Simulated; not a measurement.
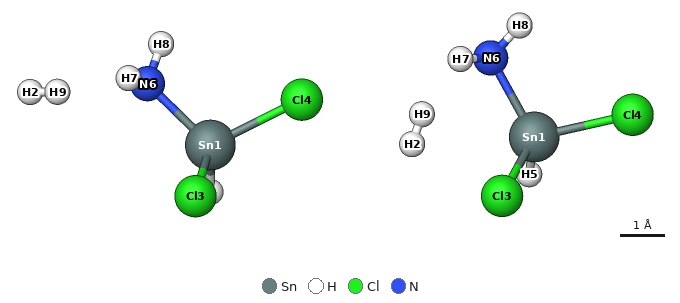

Two geometries of SnNH₅Cl₂, drawn at one scale. One is the start of a relaxation, the other its converged end. A ball-and-stick model, seen at a tilt.

Theory: RKS CAM-B3LYP-D4/def2-SVP. Settings: no spin polarisation; force threshold 0.03 eV/Å; at most 50 steps.

Which one is relaxed?

The left one is the relaxed one. The run was meant to prepare an end point of a later path (reaction) calculation, from a guessed geometry; whether the relaxed structure still is that end point isn't judged here. Over 37 accepted moves (42 points after the start) the energy falls by 0.129 eV. Largest force component: 1.8 eV/Å at the start, 0.01 eV/Å at the end. The line search rejected the trial steps at points 4, 11, 14, 39, 41 of the run, counted from 0. The forces were under the threshold at step 6 (counted from 0), but the run went on from there. H2 moves most after the best rigid fit: 1.73 Å. By element the largest moves are H 1.73 Å, Cl 0.91 Å, N 0.61 Å, Sn 0.49 Å. Among the contacts that change: Sn1–N6 2.073 → 2.016 Å, H2–H9 0.722 → 0.766 Å, Sn1–Cl3 2.345 → 2.338 Å. Bond angles that change, for instance: Sn1–N6–H8 109.4° → 114.1°, Cl4–Sn1–N6 105.5° → 109.3°, Cl3–Sn1–N6 108.7° → 105.1°. Among other motions, groups turn about Sn1–N6 by about 20°. Cost: 82 s on 4 threads of Arm Neoverse V1 (shared host), peak memory 0.29 GiB.

Limits of the set-up: the start holds two separate molecules, 2.3 Å apart at their closest, whose relative position is a soft coordinate.
